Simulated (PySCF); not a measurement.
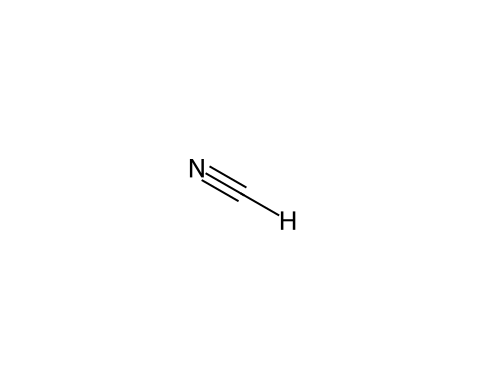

Simulated data, not a measurement (program: PySCF).

A structural formula.

> Write the SMILES.

C#N

> Give the formula, hydrogens included.

CHN.

> An optimisation with PBE0-D3(BJ)/def2-SVP gave a structure of which point group?

C∞v.

Timing: the PBE0-D3(BJ)/def2-SVP geometry optimisation behind this (3 atoms in its input) took 1 s (wall time) on one thread (processor not recorded).
